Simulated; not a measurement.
Molecular dynamics of GaH2ClO (part 1 of 4)

The run: molecular dynamics of GaH2ClO. Method and program: RKS PBE-D4/def2-SVP.

It belongs to a series of runs on one base structure; here: dynamics from the start. Figures and captions count atoms from 1; the log counts them from 0 in places.

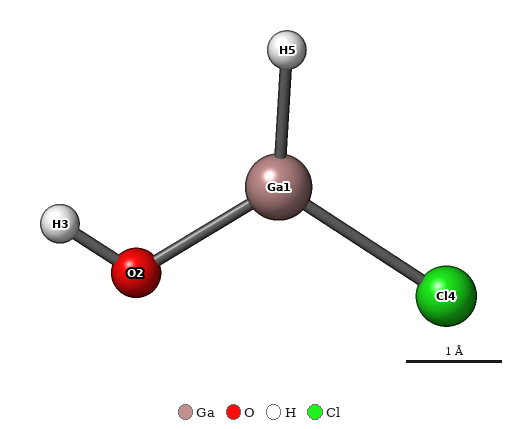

*The structure as given in the input (ball-and-stick view, seen at a tilt; atoms are numbered from 1 in the order of the input). Sticks mark near contacts.*

## Input
```yaml
crystal:
  periodic: [false, false, false]
  atoms:
    - { symbol: Ga, position_ang: [-0.064244, -0.033475, -0.043922] }
    - { symbol: O, position_ang: [0.058297, -0.122287, 1.744356] }
    - { symbol: H, position_ang: [-0.818756, -0.157871, 2.170266] }
    - { symbol: Cl, position_ang: [1.877089, 0.042426, -0.973763] }
    - { symbol: H, position_ang: [-1.381687, -0.010193, -0.884836] }
basis:
  gaussian: { orbitals: def2-SVP }
hamiltonian:
  xc: pbe
  dispersion: d4
md:
  timestep: 0.5
  n_steps: 100
  ensemble: nve
  temperature: 300.0
  initial_velocities: maxwell_boltzmann
  seed: 52165
```

Run as:
```bash
dft run input.yaml --threads 1 --pin off --max-ram 2048MiB --backend cpu --events-out ev --progress --plain --runs-dir out
```

## The program's output
```
Engine: dft, aarch64-unknown-linux-gnu
Functional definition: PBE
  parameter kappa = 0.804
  parameter beta = 0.06672455060314922
  exchange = pbe_x(kappa = kappa, mu = beta*pi^2/3)
  correlation = pbe_c(beta = beta)
809 factors; their error is unknown
mean field evaluation 1: about -66947.5543 eV, gradient 6.5e1 eV
mean field evaluation 2: about -66860.5042 eV, gradient 1.8e2 eV
mean field evaluation 4: about -66954.3031 eV, gradient 1.8e1 eV
mean field evaluation 8: about -66954.7961 eV, gradient 1.3e-1 eV
mean field evaluation 16: about -66954.7570 eV, gradient 4.7e-5 eV
mean field -66954.75695102 eV, -2460.5419343857 hartree, gradient 4.7e-5 eV, S^2 0.000000; 0 other end points of the search recorded, 0 dependent functions left out
the calculation of the forces begins
reference -66954.75698563 eV, -2460.5419356577 hartree; 29, 29 occupied and 45, 45 virtual orbitals, 809 factors
md step     0: t =     0.00 fs  T =   300.0 K  F+E_penalty+E_count = -66954.84693156 eV  E_kin = 0.116334 eV  conserved = -66954.73059756 eV  (25 SCF iters)
these checks for a lower state are left out or cut short: starts, cluster_reference, orbital_swaps, neighbouring_geometries, increment
809 factors; their error is unknown
mean field -66954.75606438 eV, -2460.5419018021 hartree, gradient 5.7e-5 eV, S^2 0.000000; 0 other end points of the search recorded, 0 dependent functions left out
the calculation of the forces begins
reference -66954.75609895 eV, -2460.5419030727 hartree; 29, 29 occupied and 45, 45 virtual orbitals, 809 factors
md step     1: t =     0.50 fs  T =   297.9 K  F+E_penalty+E_count = -66954.84611190 eV  E_kin = 0.115532 eV  conserved = -66954.73057945 eV  (25 SCF iters)
[... from here on the SCF iterations and repeated set-up lines of each step are left out, up to the last step ...]
md step     2: t =     1.00 fs  T =   292.5 K  F+E_penalty+E_count = -66954.84396290 eV  E_kin = 0.113431 eV  conserved = -66954.73053172 eV  (25 SCF iters)
md step     3: t =     1.50 fs  T =   285.6 K  F+E_penalty+E_count = -66954.84122117 eV  E_kin = 0.110744 eV  conserved = -66954.73047704 eV  (25 SCF iters)
md step     4: t =     2.00 fs  T =   279.2 K  F+E_penalty+E_count = -66954.83872536 eV  E_kin = 0.108281 eV  conserved = -66954.73044427 eV  (25 SCF iters)
md step     5: t =     2.50 fs  T =   274.7 K  F+E_penalty+E_count = -66954.83697699 eV  E_kin = 0.106526 eV  conserved = -66954.73045110 eV  (25 SCF iters)
md step     6: t =     3.00 fs  T =   271.8 K  F+E_penalty+E_count = -66954.83587282 eV  E_kin = 0.105380 eV  conserved = -66954.73049264 eV  (25 SCF iters)
md step     7: t =     3.50 fs  T =   268.8 K  F+E_penalty+E_count = -66954.83477889 eV  E_kin = 0.104234 eV  conserved = -66954.73054464 eV  (25 SCF iters)
md step     8: t =     4.00 fs  T =   263.9 K  F+E_penalty+E_count = -66954.83289763 eV  E_kin = 0.102319 eV  conserved = -66954.73057891 eV  (25 SCF iters)
md step     9: t =     4.50 fs  T =   255.6 K  F+E_penalty+E_count = -66954.82969962 eV  E_kin = 0.099120 eV  conserved = -66954.73057941 eV  (25 SCF iters)
md step    10: t =     5.00 fs  T =   244.0 K  F+E_penalty+E_count = -66954.82517873 eV  E_kin = 0.094631 eV  conserved = -66954.73054732 eV  (25 SCF iters)
md step    11: t =     5.50 fs  T =   230.4 K  F+E_penalty+E_count = -66954.81983294 eV  E_kin = 0.089334 eV  conserved = -66954.73049885 eV  (25 SCF iters)
md step    12: t =     6.00 fs  T =   216.5 K  F+E_penalty+E_count = -66954.81441978 eV  E_kin = 0.083965 eV  conserved = -66954.73045498 eV  (25 SCF iters)
md step    13: t =     6.50 fs  T =   204.2 K  F+E_penalty+E_count = -66954.80962902 eV  E_kin = 0.079196 eV  conserved = -66954.73043285 eV  (25 SCF iters)
md step    14: t =     7.00 fs  T =   194.4 K  F+E_penalty+E_count = -66954.80581053 eV  E_kin = 0.075370 eV  conserved = -66954.73044045 eV  (25 SCF iters)
md step    15: t =     7.50 fs  T =   186.6 K  F+E_penalty+E_count = -66954.80284865 eV  E_kin = 0.072375 eV  conserved = -66954.73047378 eV  (25 SCF iters)
md step    16: t =     8.00 fs  T =   179.8 K  F+E_penalty+E_count = -66954.80022330 eV  E_kin = 0.069705 eV  conserved = -66954.73051860 eV  (25 SCF iters)
md step    17: t =     8.50 fs  T =   172.0 K  F+E_penalty+E_count = -66954.79723832 eV  E_kin = 0.066684 eV  conserved = -66954.73055418 eV  (25 SCF iters)
md step    18: t =     9.00 fs  T =   161.9 K  F+E_penalty+E_count = -66954.79334679 eV  E_kin = 0.062785 eV  conserved = -66954.73056144 eV  (25 SCF iters)
md step    19: t =     9.50 fs  T =   149.3 K  F+E_penalty+E_count = -66954.78844569 eV  E_kin = 0.057913 eV  conserved = -66954.73053267 eV  (26 SCF iters)
md step    20: t =    10.00 fs  T =   135.4 K  F+E_penalty+E_count = -66954.78298999 eV  E_kin = 0.052512 eV  conserved = -66954.73047813 eV  (25 SCF iters)
md step    21: t =    10.50 fs  T =   122.2 K  F+E_penalty+E_count = -66954.77782771 eV  E_kin = 0.047404 eV  conserved = -66954.73042367 eV  (25 SCF iters)
md step    22: t =    11.00 fs  T =   111.9 K  F+E_penalty+E_count = -66954.77379831 eV  E_kin = 0.043400 eV  conserved = -66954.73039788 eV  (25 SCF iters)
md step    23: t =    11.50 fs  T =   105.4 K  F+E_penalty+E_count = -66954.77129893 eV  E_kin = 0.040885 eV  conserved = -66954.73041415 eV  (25 SCF iters)
md step    24: t =    12.00 fs  T =   102.2 K  F+E_penalty+E_count = -66954.77008166 eV  E_kin = 0.039620 eV  conserved = -66954.73046201 eV  (25 SCF iters)
md step    25: t =    12.50 fs  T =   100.3 K  F+E_penalty+E_count = -66954.76941144 eV  E_kin = 0.038897 eV  conserved = -66954.73051410 eV  (25 SCF iters)
md step    26: t =    13.00 fs  T =    97.8 K  F+E_penalty+E_count = -66954.76848169 eV  E_kin = 0.037938 eV  conserved = -66954.73054328 eV  (25 SCF iters)
md step    27: t =    13.50 fs  T =    93.6 K  F+E_penalty+E_count = -66954.76683208 eV  E_kin = 0.036295 eV  conserved = -66954.73053707 eV  (25 SCF iters)
md step    28: t =    14.00 fs  T =    87.8 K  F+E_penalty+E_count = -66954.76454730 eV  E_kin = 0.034046 eV  conserved = -66954.73050140 eV  (25 SCF iters)
md step    29: t =    14.50 fs  T =    81.8 K  F+E_penalty+E_count = -66954.76217304 eV  E_kin = 0.031718 eV  conserved = -66954.73045456 eV  (26 SCF iters)
md step    30: t =    15.00 fs  T =    77.4 K  F+E_penalty+E_count = -66954.76043535 eV  E_kin = 0.030018 eV  conserved = -66954.73041752 eV  (25 SCF iters)
md step    31: t =    15.50 fs  T =    76.1 K  F+E_penalty+E_count = -66954.75991220 eV  E_kin = 0.029506 eV  conserved = -66954.73040574 eV  (21 SCF iters)
md step    32: t =    16.00 fs  T =    78.3 K  F+E_penalty+E_count = -66954.76078892 eV  E_kin = 0.030365 eV  conserved = -66954.73042408 eV  (21 SCF iters)
md step    33: t =    16.50 fs  T =    83.3 K  F+E_penalty+E_count = -66954.76277875 eV  E_kin = 0.032313 eV  conserved = -66954.73046567 eV  (25 SCF iters)
md step    34: t =    17.00 fs  T =    89.5 K  F+E_penalty+E_count = -66954.76523127 eV  E_kin = 0.034717 eV  conserved = -66954.73051415 eV  (25 SCF iters)
md step    35: t =    17.50 fs  T =    95.0 K  F+E_penalty+E_count = -66954.76739557 eV  E_kin = 0.036847 eV  conserved = -66954.73054820 eV  (25 SCF iters)
md step    36: t =    18.00 fs  T =    98.5 K  F+E_penalty+E_count = -66954.76875258 eV  E_kin = 0.038202 eV  conserved = -66954.73055064 eV  (25 SCF iters)
md step    37: t =    18.50 fs  T =   100.0 K  F+E_penalty+E_count = -66954.76927693 eV  E_kin = 0.038759 eV  conserved = -66954.73051800 eV  (25 SCF iters)
md step    38: t =    19.00 fs  T =   100.6 K  F+E_penalty+E_count = -66954.76948374 eV  E_kin = 0.039019 eV  conserved = -66954.73046519 eV  (25 SCF iters)
md step    39: t =    19.50 fs  T =   102.6 K  F+E_penalty+E_count = -66954.77019175 eV  E_kin = 0.039771 eV  conserved = -66954.73042042 eV  (26 SCF iters)
md step    40: t =    20.00 fs  T =   107.5 K  F+E_penalty+E_count = -66954.77208960 eV  E_kin = 0.041680 eV  conserved = -66954.73040965 eV  (25 SCF iters)
md step    41: t =    20.50 fs  T =   115.8 K  F+E_penalty+E_count = -66954.77534128 eV  E_kin = 0.044901 eV  conserved = -66954.73044028 eV  (26 SCF iters)
md step    42: t =    21.00 fs  T =   126.3 K  F+E_penalty+E_count = -66954.77947415 eV  E_kin = 0.048978 eV  conserved = -66954.73049623 eV  (25 SCF iters)
md step    43: t =    21.50 fs  T =   136.9 K  F+E_penalty+E_count = -66954.78362224 eV  E_kin = 0.053074 eV  conserved = -66954.73054851 eV  (25 SCF iters)
md step    44: t =    22.00 fs  T =   145.4 K  F+E_penalty+E_count = -66954.78696831 eV  E_kin = 0.056396 eV  conserved = -66954.73057261 eV  (25 SCF iters)
md step    45: t =    22.50 fs  T =   151.0 K  F+E_penalty+E_count = -66954.78912267 eV  E_kin = 0.058562 eV  conserved = -66954.73056095 eV  (25 SCF iters)
md step    46: t =    23.00 fs  T =   154.0 K  F+E_penalty+E_count = -66954.79025109 eV  E_kin = 0.059728 eV  conserved = -66954.73052317 eV  (25 SCF iters)
md step    47: t =    23.50 fs  T =   155.9 K  F+E_penalty+E_count = -66954.79093322 eV  E_kin = 0.060455 eV  conserved = -66954.73047856 eV  (25 SCF iters)
md step    48: t =    24.00 fs  T =   158.4 K  F+E_penalty+E_count = -66954.79186121 eV  E_kin = 0.061414 eV  conserved = -66954.73044721 eV  (25 SCF iters)
md step    49: t =    24.50 fs  T =   162.7 K  F+E_penalty+E_count = -66954.79352488 eV  E_kin = 0.063083 eV  conserved = -66954.73044218 eV  (25 SCF iters)
md step    50: t =    25.00 fs  T =   169.0 K  F+E_penalty+E_count = -66954.79600399 eV  E_kin = 0.065538 eV  conserved = -66954.73046576 eV  (25 SCF iters)
md step    51: t =    25.50 fs  T =   176.4 K  F+E_penalty+E_count = -66954.79893130 eV  E_kin = 0.068422 eV  conserved = -66954.73050891 eV  (25 SCF iters)
md step    52: t =    26.00 fs  T =   183.3 K  F+E_penalty+E_count = -66954.80163619 eV  E_kin = 0.071082 eV  conserved = -66954.73055390 eV  (25 SCF iters)
md step    53: t =    26.50 fs  T =   187.9 K  F+E_penalty+E_count = -66954.80342502 eV  E_kin = 0.072845 eV  conserved = -66954.73057987 eV  (25 SCF iters)
md step    54: t =    27.00 fs  T =   189.1 K  F+E_penalty+E_count = -66954.80390224 eV  E_kin = 0.073329 eV  conserved = -66954.73057295 eV  (25 SCF iters)
md step    55: t =    27.50 fs  T =   187.4 K  F+E_penalty+E_count = -66954.80318831 eV  E_kin = 0.072655 eV  conserved = -66954.73053310 eV  (25 SCF iters)
md step    56: t =    28.00 fs  T =   184.2 K  F+E_penalty+E_count = -66954.80190865 eV  E_kin = 0.071430 eV  conserved = -66954.73047842 eV  (25 SCF iters)
md step    57: t =    28.50 fs  T =   181.7 K  F+E_penalty+E_count = -66954.80090974 eV  E_kin = 0.070472 eV  conserved = -66954.73043735 eV  (25 SCF iters)
md step    58: t =    29.00 fs  T =   181.5 K  F+E_penalty+E_count = -66954.80082339 eV  E_kin = 0.070391 eV  conserved = -66954.73043258 eV  (25 SCF iters)
md step    59: t =    29.50 fs  T =   183.8 K  F+E_penalty+E_count = -66954.80172231 eV  E_kin = 0.071256 eV  conserved = -66954.73046671 eV  (25 SCF iters)
md step    60: t =    30.00 fs  T =   187.1 K  F+E_penalty+E_count = -66954.80308113 eV  E_kin = 0.072561 eV  conserved = -66954.73052052 eV  (25 SCF iters)
md step    61: t =    30.50 fs  T =   189.5 K  F+E_penalty+E_count = -66954.80406774 eV  E_kin = 0.073502 eV  conserved = -66954.73056545 eV  (25 SCF iters)
md step    62: t =    31.00 fs  T =   189.3 K  F+E_penalty+E_count = -66954.80398041 eV  E_kin = 0.073400 eV  conserved = -66954.73058007 eV  (26 SCF iters)
md step    63: t =    31.50 fs  T =   185.7 K  F+E_penalty+E_count = -66954.80258007 eV  E_kin = 0.072020 eV  conserved = -66954.73056016 eV  (25 SCF iters)
md step    64: t =    32.00 fs  T =   179.6 K  F+E_penalty+E_count = -66954.80016386 eV  E_kin = 0.069646 eV  conserved = -66954.73051748 eV  (26 SCF iters)
md step    65: t =    32.50 fs  T =   172.6 K  F+E_penalty+E_count = -66954.79738942 eV  E_kin = 0.066918 eV  conserved = -66954.73047172 eV  (25 SCF iters)
md step    66: t =    33.00 fs  T =   166.4 K  F+E_penalty+E_count = -66954.79496846 eV  E_kin = 0.064527 eV  conserved = -66954.73044165 eV  (25 SCF iters)
md step    67: t =    33.50 fs  T =   162.3 K  F+E_penalty+E_count = -66954.79337061 eV  E_kin = 0.062932 eV  conserved = -66954.73043848 eV  (25 SCF iters)
md step    68: t =    34.00 fs  T =   160.4 K  F+E_penalty+E_count = -66954.79264416 eV  E_kin = 0.062181 eV  conserved = -66954.73046280 eV  (25 SCF iters)
md step    69: t =    34.50 fs  T =   159.6 K  F+E_penalty+E_count = -66954.79240693 eV  E_kin = 0.061903 eV  conserved = -66954.73050434 eV  (25 SCF iters)
md step    70: t =    35.00 fs  T =   158.5 K  F+E_penalty+E_count = -66954.79200901 eV  E_kin = 0.061464 eV  conserved = -66954.73054496 eV  (25 SCF iters)
md step    71: t =    35.50 fs  T =   155.4 K  F+E_penalty+E_count = -66954.79081863 eV  E_kin = 0.060253 eV  conserved = -66954.73056515 eV  (25 SCF iters)
md step    72: t =    36.00 fs  T =   149.5 K  F+E_penalty+E_count = -66954.78852847 eV  E_kin = 0.057976 eV  conserved = -66954.73055214 eV  (25 SCF iters)
md step    73: t =    36.50 fs  T =   141.4 K  F+E_penalty+E_count = -66954.78534748 eV  E_kin = 0.054839 eV  conserved = -66954.73050841 eV  (25 SCF iters)
md step    74: t =    37.00 fs  T =   132.8 K  F+E_penalty+E_count = -66954.78195526 eV  E_kin = 0.051502 eV  conserved = -66954.73045347 eV  (25 SCF iters)
md step    75: t =    37.50 fs  T =   125.8 K  F+E_penalty+E_count = -66954.77919825 eV  E_kin = 0.048783 eV  conserved = -66954.73041531 eV  (25 SCF iters)
md step    76: t =    38.00 fs  T =   121.8 K  F+E_penalty+E_count = -66954.77766171 eV  E_kin = 0.047247 eV  conserved = -66954.73041445 eV  (25 SCF iters)
md step    77: t =    38.50 fs  T =   121.0 K  F+E_penalty+E_count = -66954.77735959 eV  E_kin = 0.046908 eV  conserved = -66954.73045116 eV  (25 SCF iters)
md step    78: t =    39.00 fs  T =   121.8 K  F+E_penalty+E_count = -66954.77773379 eV  E_kin = 0.047230 eV  conserved = -66954.73050429 eV  (25 SCF iters)
md step    79: t =    39.50 fs  T =   122.3 K  F+E_penalty+E_count = -66954.77796705 eV  E_kin = 0.047421 eV  conserved = -66954.73054628 eV  (25 SCF iters)
md step    80: t =    40.00 fs  T =   120.8 K  F+E_penalty+E_count = -66954.77740904 eV  E_kin = 0.046851 eV  conserved = -66954.73055759 eV  (25 SCF iters)
md step    81: t =    40.50 fs  T =   116.9 K  F+E_penalty+E_count = -66954.77588007 eV  E_kin = 0.045344 eV  conserved = -66954.73053564 eV  (25 SCF iters)
md step    82: t =    41.00 fs  T =   111.5 K  F+E_penalty+E_count = -66954.77371661 eV  E_kin = 0.043224 eV  conserved = -66954.73049297 eV  (25 SCF iters)
md step    83: t =    41.50 fs  T =   106.1 K  F+E_penalty+E_count = -66954.77158118 eV  E_kin = 0.041132 eV  conserved = -66954.73044932 eV  (27 SCF iters)
md step    84: t =    42.00 fs  T =   102.5 K  F+E_penalty+E_count = -66954.77015643 eV  E_kin = 0.039734 eV  conserved = -66954.73042268 eV  (25 SCF iters)
md step    85: t =    42.50 fs  T =   101.7 K  F+E_penalty+E_count = -66954.76986075 eV  E_kin = 0.039437 eV  conserved = -66954.73042332 eV  (25 SCF iters)
md step    86: t =    43.00 fs  T =   103.8 K  F+E_penalty+E_count = -66954.77068407 eV  E_kin = 0.040233 eV  conserved = -66954.73045090 eV  (25 SCF iters)
md step    87: t =    43.50 fs  T =   107.5 K  F+E_penalty+E_count = -66954.77219264 eV  E_kin = 0.041698 eV  conserved = -66954.73049472 eV  (25 SCF iters)
md step    88: t =    44.00 fs  T =   111.3 K  F+E_penalty+E_count = -66954.77370068 eV  E_kin = 0.043164 eV  conserved = -66954.73053656 eV  (25 SCF iters)
md step    89: t =    44.50 fs  T =   113.5 K  F+E_penalty+E_count = -66954.77455794 eV  E_kin = 0.044001 eV  conserved = -66954.73055708 eV  (25 SCF iters)
md step    90: t =    45.00 fs  T =   113.2 K  F+E_penalty+E_count = -66954.77445047 eV  E_kin = 0.043906 eV  conserved = -66954.73054445 eV  (25 SCF iters)
md step    91: t =    45.50 fs  T =   111.1 K  F+E_penalty+E_count = -66954.77357879 eV  E_kin = 0.043077 eV  conserved = -66954.73050218 eV  (25 SCF iters)
md step    92: t =    46.00 fs  T =   108.7 K  F+E_penalty+E_count = -66954.77259731 eV  E_kin = 0.042147 eV  conserved = -66954.73045034 eV  (25 SCF iters)
md step    93: t =    46.50 fs  T =   108.0 K  F+E_penalty+E_count = -66954.77230215 eV  E_kin = 0.041886 eV  conserved = -66954.73041663 eV  (25 SCF iters)
md step    94: t =    47.00 fs  T =   110.3 K  F+E_penalty+E_count = -66954.77320834 eV  E_kin = 0.042788 eV  conserved = -66954.73042041 eV  (25 SCF iters)
md step    95: t =    47.50 fs  T =   115.5 K  F+E_penalty+E_count = -66954.77525707 eV  E_kin = 0.044797 eV  conserved = -66954.73046032 eV  (26 SCF iters)
md step    96: t =    48.00 fs  T =   122.0 K  F+E_penalty+E_count = -66954.77783637 eV  E_kin = 0.047321 eV  conserved = -66954.73051511 eV  (25 SCF iters)
md step    97: t =    48.50 fs  T =   127.8 K  F+E_penalty+E_count = -66954.78010282 eV  E_kin = 0.049546 eV  conserved = -66954.73055705 eV  (25 SCF iters)
md step    98: t =    49.00 fs  T =   131.1 K  F+E_penalty+E_count = -66954.78140549 eV  E_kin = 0.050838 eV  conserved = -66954.73056749 eV  (25 SCF iters)
```

The PBE-D4/def2-SVP dynamics run behind this (5 atoms in its input) took 2.8 min (wall time) on one thread of Arm Neoverse V1, with a peak memory of 0.12 GiB. The host was shared, so the time is rough. The program was a development build.
